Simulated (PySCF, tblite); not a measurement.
# C2H3FO2, a complex of two parts: NMR shifts, interaction energy, infrared bands, spin-spin couplings and core binding energies, part 3 of 3

tblite 0.8.0 and PySCF 2.14.0. Atoms count from 0, parts from 1. The steps go on from the part before.

## 8. J couplings: B3LYP/pcJ-1

The job: settings as JSON, then the geometry in Å.

```
{"job": {"kind": "j", "xc": "B3LYP", "basis": "pcJ-1"}, "charge": 0, "multiplicity": 1, "parts": [{"atoms": "0-4", "charge": 0, "multiplicity": 1}, {"atoms": "5-7", "charge": 0, "multiplicity": 1}]}
C      0.157989    -0.096228    -0.029384
F      1.475358    -0.351323    -0.358103
H      0.082728     0.012031     1.060887
H     -0.460810    -0.936170    -0.374161
H     -0.155405     0.834123    -0.523964
O      4.261453     0.259310     1.069536
C      3.305174     0.493780     1.679514
O      2.360437     0.737038     2.308992
```

With the program's defaults for keys left out, this is: B3LYP/pcJ-1 indirect spin-spin coupling, non-relativistic, gas phase.

The log of the run:

```text
coarse grid: 7296 points
cycle   1  E = -328.1124542182  dE =  6.174e-01  |g| = 1.003e+00  |ddm| = 2.273e+00
cycle   2  E = -327.7755959157  dE =  3.369e-01  |g| = 1.763e+00  |ddm| = 1.162e+00
cycle   3  E = -328.2795666248  dE = -5.040e-01  |g| = 8.743e-02  |ddm| = 7.424e-01
cycle   4  E = -328.2796646527  dE = -9.803e-05  |g| = 8.563e-02  |ddm| = 8.268e-02
cycle   5  E = -328.2807378601  dE = -1.073e-03  |g| = 2.904e-02  |ddm| = 4.649e-02
cycle   6  E = -328.2808827886  dE = -1.449e-04  |g| = 7.411e-03  |ddm| = 1.605e-02
cycle   7  E = -328.2808907247  dE = -7.936e-06  |g| = 1.555e-03  |ddm| = 3.751e-03
final grid: 72552 points
cycle   8  E = -328.3428449102  dE = -1.406e-04  |g| = 6.848e-03  |ddm| = 1.031e-02
cycle   9  E = -328.3428337401  dE =  1.117e-05  |g| = 1.051e-02  |ddm| = 6.659e-03
cycle  10  E = -328.3428514584  dE = -1.772e-05  |g| = 9.663e-04  |ddm| = 4.443e-03
cycle  11  E = -328.3428515456  dE = -8.718e-08  |g| = 6.678e-04  |ddm| = 6.974e-04
cycle  12  E = -328.3428516193  dE = -7.365e-08  |g| = 2.250e-04  |ddm| = 3.599e-04
cycle  13  E = -328.3428516280  dE = -8.711e-09  |g| = 5.284e-05  |ddm| = 1.224e-04
cycle  14  E = -328.3428516284  dE = -4.186e-10  |g| = 1.461e-05  |ddm| = 2.841e-05
converged SCF energy = -328.3428516284

Indirect spin-spin couplings (Hz)
  i      j    bonds     total        FC       PSO       DSO        SD
  0 C    1 F    1   -224.902  -281.608    33.165     0.509    23.032
  0 C    2 H    1    156.526   155.715    -0.176     0.737     0.249
  0 C    3 H    1    154.253   153.442    -0.099     0.693     0.216
  0 C    4 H    1    154.113   153.300    -0.101     0.703     0.212
  0 C    7 O   99     -0.854    -0.849    -0.016    -0.011     0.022
  1 F    2 H    2     49.484    41.782    12.264    -1.436    -3.126
  1 F    3 H    2     54.199    46.331    12.642    -1.590    -3.184
  1 F    4 H    2     52.887    45.193    12.424    -1.560    -3.170
  1 F    5 O   99     -0.891    -1.454     0.824    -0.039    -0.223
  1 F    6 C   99      0.289     0.519    -0.486     0.313    -0.057
  1 F    7 O   99     -0.607    -1.310     1.057    -0.038    -0.316
  2 H    3 H    2     -9.173    -9.438     2.656    -2.699     0.308
  2 H    4 H    2     -9.585    -9.869     2.600    -2.632     0.317
  2 H    7 O   99     -0.243    -0.206     0.157    -0.241     0.047
  3 H    4 H    2     -9.124    -9.372     2.718    -2.780     0.310
  5 O    6 C    1     18.534    16.833     4.997    -0.077    -3.218
  5 O    7 O    2      3.316    -6.685     3.483    -0.088     6.606
  6 C    7 O    1     18.531    16.311     5.205    -0.082    -2.903

== part 1 alone, relaxed ==
coarse grid: 4032 points
cycle   1  E = -139.6988485854  dE = -1.359e-02  |g| = 4.445e-01  |ddm| = 1.452e+00
cycle   2  E = -139.6692552840  dE =  2.959e-02  |g| = 6.596e-01  |ddm| = 5.781e-01
cycle   3  E = -139.7283862933  dE = -5.913e-02  |g| = 3.753e-02  |ddm| = 3.331e-01
cycle   4  E = -139.7285887706  dE = -2.025e-04  |g| = 1.807e-02  |ddm| = 2.855e-02
cycle   5  E = -139.7286608606  dE = -7.209e-05  |g| = 3.377e-03  |ddm| = 1.209e-02
cycle   6  E = -139.7286630367  dE = -2.176e-06  |g| = 1.873e-04  |ddm| = 1.984e-03
final grid: 38928 points
cycle   7  E = -139.7466867369  dE = -5.427e-05  |g| = 5.102e-03  |ddm| = 7.143e-03
cycle   8  E = -139.7466823916  dE =  4.345e-06  |g| = 7.361e-03  |ddm| = 5.536e-03
cycle   9  E = -139.7466914790  dE = -9.087e-06  |g| = 5.344e-04  |ddm| = 3.188e-03
cycle  10  E = -139.7466915189  dE = -3.996e-08  |g| = 2.545e-04  |ddm| = 4.739e-04
cycle  11  E = -139.7466915303  dE = -1.141e-08  |g| = 1.199e-05  |ddm| = 1.470e-04
cycle  12  E = -139.7466915303  dE = -1.677e-11  |g| = 8.875e-07  |ddm| = 4.952e-06
converged SCF energy = -139.7466915303

Indirect spin-spin couplings (Hz)
  i      j    bonds     total        FC       PSO       DSO        SD
  0 C    1 F    1   -233.069  -287.186    31.404     0.415    22.298
  0 C    2 H    1    153.589   152.757    -0.032     0.653     0.211
  0 C    3 H    1    153.582   152.750    -0.032     0.653     0.211
  0 C    4 H    1    153.593   152.760    -0.032     0.653     0.211
  1 F    2 H    2     52.459    44.613    12.897    -1.859    -3.193
  1 F    3 H    2     52.476    44.633    12.895    -1.859    -3.194
  1 F    4 H    2     52.469    44.624    12.897    -1.859    -3.193
  2 H    3 H    2     -9.231    -9.462     2.807    -2.888     0.312
  2 H    4 H    2     -9.228    -9.459     2.807    -2.888     0.312
  3 H    4 H    2     -9.229    -9.460     2.808    -2.889     0.312

== part 2 alone, relaxed ==
coarse grid: 3264 points
cycle   1  E = -188.4046351695  dE =  6.314e-01  |g| = 9.129e-01  |ddm| = 1.755e+00
cycle   2  E = -188.0885767413  dE =  3.161e-01  |g| = 1.660e+00  |ddm| = 1.027e+00
cycle   3  E = -188.5480692460  dE = -4.595e-01  |g| = 3.865e-02  |ddm| = 6.708e-01
cycle   4  E = -188.5482775982  dE = -2.084e-04  |g| = 1.689e-02  |ddm| = 3.284e-02
cycle   5  E = -188.5483333649  dE = -5.577e-05  |g| = 1.850e-03  |ddm| = 1.032e-02
cycle   6  E = -188.5483338064  dE = -4.415e-07  |g| = 2.367e-04  |ddm| = 6.828e-04
final grid: 33624 points
cycle   7  E = -188.5921880636  dE = -8.345e-05  |g| = 5.389e-03  |ddm| = 7.307e-03
cycle   8  E = -188.5921798437  dE =  8.220e-06  |g| = 8.630e-03  |ddm| = 5.048e-03
cycle   9  E = -188.5921917874  dE = -1.194e-05  |g| = 5.974e-04  |ddm| = 3.553e-03
cycle  10  E = -188.5921918239  dE = -3.642e-08  |g| = 3.741e-04  |ddm| = 3.480e-04
cycle  11  E = -188.5921918485  dE = -2.462e-08  |g| = 4.612e-05  |ddm| = 1.825e-04
cycle  12  E = -188.5921918489  dE = -3.856e-10  |g| = 6.417e-06  |ddm| = 2.637e-05
converged SCF energy = -188.5921918489

Indirect spin-spin couplings (Hz)
  i      j    bonds     total        FC       PSO       DSO        SD
  0 O    1 C    1     20.030    17.969     5.146    -0.067    -3.018
  0 O    2 O    2      3.570    -6.750     3.592    -0.092     6.820
  1 C    2 O    1     20.028    17.967     5.146    -0.067    -3.018
```

It took 16 s on 1 thread of AMD EPYC 7R43, shared host; peak memory 0.75 GiB.

A choice of the couplings up to four bonds, sorted by the number of bonds; isotopes 13C, 19F, 1H, 17O:

| pair | bonds | J (Hz) | Fermi contact (Hz) |
| --- | --- | --- | --- |
| C0–F1 | 1 | -224.9 | -281.6 |
| C0–H2 | 1 | 156.5 | 155.7 |
| C0–H3 | 1 | 154.3 | 153.4 |
| C0–H4 | 1 | 154.1 | 153.3 |
| O5–C6 | 1 | 18.5 | 16.8 |
| C6–O7 | 1 | 18.5 | 16.3 |
| F1–H3 | 2 | 54.2 | 46.3 |
| F1–H4 | 2 | 52.9 | 45.2 |
| F1–H2 | 2 | 49.5 | 41.8 |
| H2–H4 | 2 | -9.6 | -9.9 |
| H2–H3 | 2 | -9.2 | -9.4 |
| H3–H4 | 2 | -9.1 | -9.4 |
| O5–O7 | 2 | 3.3 | -6.7 |

Quadrupole couplings from the field gradients of the same density:

| atom | isotope | eQq/h (MHz) | η |
| --- | --- | --- | --- |
| O7 | 17O | -4.316 | 0.05 |
| O5 | 17O | -4.049 | 0.04 |

Against the parts alone, each relaxed by itself:

| pair | alone (Hz) | in the cluster | change (Hz) |
| --- | --- | --- | --- |
| C0–F1 | -233.1 | -224.9 | +8.2 |
| F1–H2 | 52.5 | 49.5 | -3.0 |
| C0–H2 | 153.6 | 156.5 | +2.9 |
| F1–H3 | 52.5 | 54.2 | +1.7 |
| C6–O7 | 20.0 | 18.5 | -1.5 |
| O5–C6 | 20.0 | 18.5 | -1.5 |

## 9. Core holes by ΔSCF: SCAN, X2C

The job: settings as JSON, then the geometry in Å.

```
{"job": {"kind": "xps", "holes": 3}, "charge": 0, "multiplicity": 1, "parts": [{"atoms": "0-4", "charge": 0, "multiplicity": 1}, {"atoms": "5-7", "charge": 0, "multiplicity": 1}]}
C      0.157989    -0.096228    -0.029384
F      1.475358    -0.351323    -0.358103
H      0.082728     0.012031     1.060887
H     -0.460810    -0.936170    -0.374161
H     -0.155405     0.834123    -0.523964
O      4.261453     0.259310     1.069536
C      3.305174     0.493780     1.679514
O      2.360437     0.737038     2.308992
```

Method: delta-SCF UKS SCAN, pcX-2 on the ionised atom, pcseg-1 elsewhere, spin-free X2C.

The log of the run:

```text
ground state, core basis on atom 0 (C), 116 functions
  cycle   1  E = -328.26105594  |g| = 8.40e-01
  cycle   2  E = -327.94066348  |g| = 1.58e+00
  cycle   3  E = -328.38432153  |g| = 1.07e-01
  cycle   4  E = -328.38522225  |g| = 8.79e-02
  cycle   5  E = -328.38646112  |g| = 3.61e-02
  cycle   6  E = -328.38671026  |g| = 9.31e-03
  cycle   7  E = -328.38672420  |g| = 3.21e-03
  cycle   8  E = -328.38672605  |g| = 8.80e-04
  cycle   9  E = -328.38672593  |g| = 9.27e-05
  E(ground) = -328.39430770 Eh
hole in C 1s of atom 0
  cycle   1  E = -317.06843058  |g| = 1.49e+00
  cycle   2  E = -314.27163594  |g| = 2.37e+00
  cycle   3  E = -317.22580692  |g| = 9.94e-01
  cycle   4  E = -317.51576997  |g| = 4.54e-01
  cycle   5  E = -317.58060852  |g| = 2.11e-01
  cycle   6  E = -317.58391336  |g| = 1.89e-01
  cycle   7  E = -317.59759815  |g| = 2.08e-02
  cycle   8  E = -317.59778528  |g| = 5.98e-03
  cycle   9  E = -317.59780552  |g| = 2.00e-03
  cycle  10  E = -317.59780951  |g| = 2.01e-03
  cycle  11  E = -317.59781007  |g| = 6.56e-04
  cycle  12  E = -317.59781174  |g| = 1.12e-04
  E(ion) = -317.60599499 Eh   <S^2> = 0.7721   hole on atom = 1.000   binding energy = 293.565 eV
ground state, core basis on atom 1 (F), 116 functions
  cycle   1  E = -328.43013787  |g| = 1.16e-01
  cycle   2  E = -328.42995705  |g| = 4.88e-02
  cycle   3  E = -328.42988535  |g| = 5.56e-02
  cycle   4  E = -328.43028635  |g| = 5.72e-03
  cycle   5  E = -328.43029246  |g| = 1.32e-03
  cycle   6  E = -328.43029369  |g| = 2.83e-04
  E(ground) = -328.44014826 Eh
hole in F 1s of atom 1
  cycle   1  E = -302.08833350  |g| = 2.58e+00
  cycle   2  E = -302.08362309  |g| = 2.10e+00
  cycle   3  E = -302.94408326  |g| = 2.80e-01
  cycle   4  E = -302.95811973  |g| = 9.13e-02
  cycle   5  E = -302.95993050  |g| = 5.79e-02
  cycle   6  E = -302.96109733  |g| = 1.19e-02
  cycle   7  E = -302.96110644  |g| = 1.08e-02
  cycle   8  E = -302.96115048  |g| = 2.08e-03
  cycle   9  E = -302.96115182  |g| = 4.71e-04
  E(ion) = -302.97697045 Eh   <S^2> = 0.7569   hole on atom = 1.000   binding energy = 692.888 eV
ground state, core basis on atom 6 (C), 116 functions
  cycle   1  E = -328.39223372  |g| = 7.08e-02
  cycle   2  E = -328.39178648  |g| = 6.94e-02
  cycle   3  E = -328.39242456  |g| = 2.64e-02
  cycle   4  E = -328.39253058  |g| = 5.92e-03
  cycle   5  E = -328.39253311  |g| = 3.37e-03
  cycle   6  E = -328.39253758  |g| = 2.93e-04
  E(ground) = -328.40237339 Eh
hole in C 1s of atom 6
  cycle   1  E = -316.97210127  |g| = 1.49e+00
  cycle   2  E = -311.11414618  |g| = 2.77e+00
  cycle   3  E = -313.61252663  |g| = 2.02e+00
  cycle   4  E = -317.35978695  |g| = 5.46e-01
  cycle   5  E = -317.35044651  |g| = 5.70e-01
  cycle   6  E = -317.32269246  |g| = 6.20e-01
  cycle   7  E = -317.47043098  |g| = 6.17e-02
  cycle   8  E = -317.47173282  |g| = 1.54e-02
  cycle   9  E = -317.47184053  |g| = 9.20e-03
  cycle  10  E = -317.47188848  |g| = 2.56e-03
  cycle  11  E = -317.47189412  |g| = 1.33e-03
  cycle  12  E = -317.47189588  |g| = 4.76e-04
  E(ion) = -317.48135934 Eh   <S^2> = 0.7893   hole on atom = 1.000   binding energy = 297.176 eV

== part 1 alone, relaxed ==
ground state, core basis on atom 0 (C), 74 functions
  cycle   1  E = -139.76325128  |g| = 3.92e-01
  cycle   2  E = -139.72711053  |g| = 6.24e-01
  cycle   3  E = -139.78815314  |g| = 6.11e-02
  cycle   4  E = -139.78875457  |g| = 2.54e-02
  cycle   5  E = -139.78889609  |g| = 3.83e-03
  cycle   6  E = -139.78889818  |g| = 2.81e-04
  E(ground) = -139.78503049 Eh
hole in C 1s of atom 0
  cycle   1  E = -128.47399279  |g| = 1.49e+00
  cycle   2  E = -127.82172500  |g| = 1.86e+00
  cycle   3  E = -128.91349271  |g| = 5.17e-01
  cycle   4  E = -128.97785026  |g| = 2.66e-01
  cycle   5  E = -129.00074620  |g| = 2.81e-02
  cycle   6  E = -129.00102924  |g| = 5.71e-03
  cycle   7  E = -129.00106055  |g| = 2.54e-03
  cycle   8  E = -129.00106760  |g| = 1.26e-03
  cycle   9  E = -129.00107000  |g| = 1.97e-04
  E(ion) = -128.99778077 Eh   <S^2> = 0.7719   hole on atom = 1.000   binding energy = 293.536 eV
ground state, core basis on atom 1 (F), 74 functions
  cycle   1  E = -139.83295488  |g| = 1.15e-01
  cycle   2  E = -139.83285006  |g| = 3.89e-02
  cycle   3  E = -139.83275516  |g| = 4.84e-02
  cycle   4  E = -139.83306088  |g| = 4.39e-03
  cycle   5  E = -139.83306482  |g| = 1.65e-04
  E(ground) = -139.83152099 Eh
hole in F 1s of atom 1
  cycle   1  E = -113.49966464  |g| = 2.57e+00
  cycle   2  E = -113.50392779  |g| = 2.09e+00
  cycle   3  E = -114.35303021  |g| = 2.72e-01
  cycle   4  E = -114.36824741  |g| = 3.83e-02
  cycle   5  E = -114.36864393  |g| = 1.85e-02
  cycle   6  E = -114.36878886  |g| = 4.53e-03
  cycle   7  E = -114.36879792  |g| = 5.75e-04
  cycle   8  E = -114.36879812  |g| = 1.63e-04
  E(ion) = -114.37304301 Eh   <S^2> = 0.7568   hole on atom = 1.000   binding energy = 692.760 eV

== part 2 alone, relaxed ==
ground state, core basis on atom 1 (C), 73 functions
  cycle   1  E = -188.52358801  |g| = 7.58e-01
  cycle   2  E = -188.22625659  |g| = 1.50e+00
  cycle   3  E = -188.62483176  |g| = 4.92e-02
  cycle   4  E = -188.62525269  |g| = 1.61e-02
  cycle   5  E = -188.62530108  |g| = 3.57e-03
  cycle   6  E = -188.62530356  |g| = 3.20e-04
  E(ground) = -188.63485887 Eh
hole in C 1s of atom 1
  cycle   1  E = -177.19524382  |g| = 1.49e+00
  cycle   2  E = -176.28741114  |g| = 2.07e+00
  cycle   3  E = -177.49577170  |g| = 7.52e-01
  cycle   4  E = -177.68403835  |g| = 1.30e-01
  cycle   5  E = -177.68915115  |g| = 3.13e-02
  cycle   6  E = -177.68851074  |g| = 5.03e-02
  cycle   7  E = -177.68946046  |g| = 9.92e-03
  cycle   8  E = -177.68950537  |g| = 1.31e-03
  cycle   9  E = -177.68950906  |g| = 5.93e-04
  cycle  10  E = -177.68950938  |g| = 1.19e-04
  E(ion) = -177.69902094 Eh   <S^2> = 0.7761   hole on atom = 1.000   binding energy = 297.579 eV
```

Wall time 15 s (1 thread of AMD EPYC 7R43, shared host); peak memory 0.51 GiB.

The holes in one table. −ε is the ground-state orbital energy:

| hole | stands for | environment | ΔSCF (eV) | −ε (eV) | ⟨S²⟩ |
| --- | --- | --- | --- | --- | --- |
| C1s on C0 | C0 | carbon bonded to F, 3 H | 293.56 | 275.6 | 0.772 |
| F1s on F1 | F1 | fluorine bonded to C | 692.89 | 666.4 | 0.757 |
| C1s on C6 | C6 | carbon bonded to 2 O | 297.18 | 278.4 | 0.789 |

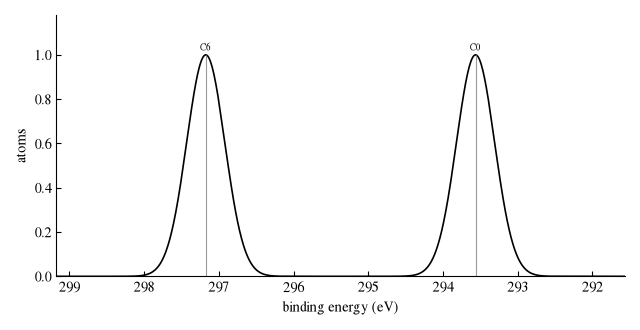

The C1s photoelectron lines, weighted by the number of atoms. Lines are broadened to a width of 0.60 eV (Gaussian).

Against the parts alone, each relaxed by itself:

| hole | alone (eV) | in the cluster | change (eV) |
| --- | --- | --- | --- |
| C1s on C0 | 293.54 | 293.56 | +0.03 |
| F1s on F1 | 692.76 | 692.89 | +0.13 |
| C1s on C6 | 297.58 | 297.18 | -0.40 |

## 10. Comparing the runs

Energies in kcal/mol, with wall time:

| run | counterpoise | BSSE | electrostatic | Pauli | orbital | dispersion | time |
| --- | --- | --- | --- | --- | --- | --- | --- |
| wB97M-D3(BJ)/def2-TZVPD | -2.14 | 0.05 | -2.67 | 1.99 | -0.57 | -0.95 | 32 s |
| PBE0-D3(BJ)/def2-TZVPD | -2.06 | 0.04 | -2.48 | 1.70 | -0.60 | -0.73 | 16 s |

## 11. What came out

The summary covers parts 1 to 3.

| quantity | value |
| --- | --- |
| binding energy (GFN2-xTB) | -2.03 kcal/mol |
| point group | C1 |
| rotational constants (main isotopes) | 9.64, 2.44, 1.97 GHz |
| shieldings of C, H, F, O (PBE0/pcSseg-2) | C6 51.3, C0 108.5, H2 26.8, H3 27.0, H4 27.0, F1 463.0, O5 208.8, O7 213.5 ppm |
| largest proton shift on binding | H2, +0.20 ppm |
| interaction energy, counterpoise (wB97M-D3(BJ)/def2-TZVPD) | -2.14 kcal/mol |
| superposition error | 0.05 kcal/mol |
| binding energy (with deformation) | -2.14 kcal/mol |
| strongest single infrared mode (PBE0-D3(BJ)/def2-SVPD) | 2501 cm⁻¹ |
| largest coupling of the table (B3LYP/pcJ-1) | 1J(C,F) C0–F1, -224.9 Hz |
| C1s binding energies, SCAN/pcX-2 | C6 297.18, C0 293.56 eV |
| F1s binding energies, SCAN/pcX-2 | F1 692.89 eV |
| range of the interaction energy over the runs of this table | -2.14 to -2.06 kcal/mol |

What this shows: At its xTB geometry the search ends with the contact F1···C6 (inside the van der Waals sum, 2.86 Å); 6 starts can't prove it the lowest minimum. A later relaxation moves these distances. The start of the PBE0/def2-SVPD relaxation was shaken at random by about 0.01 Å, so part of the energy gained, and of the first lengths quoted, undoes that. The optimisation took 3 steps and gained 0.151 eV; among the close pairs (by a distance rule), C0–F1 changed most, from 1.341 to 1.382 Å. Hydrogens of an XH3 group are listed apart at this fixed geometry; free rotation makes them one line at their mean. At PBE0/pcSseg-2: The widest tensor belongs to C6: span 351 ppm, with a paramagnetic part of -214 ppm. On binding (GIAO PBE0/pcSseg-2 NMR shielding, non-relativistic, gas phase), H2 moves most among the protons, 0.20 ppm downfield. A part with a negative deformation was relaxed at another level. No mode is imaginary at PBE0-D3(BJ)/def2-SVPD; the softest lies at 49 cm⁻¹. The interaction energy runs from -2.14 (wB97M-D3(BJ)/def2-TZVPD) to -2.06 kcal/mol (PBE0-D3(BJ)/def2-TZVPD).
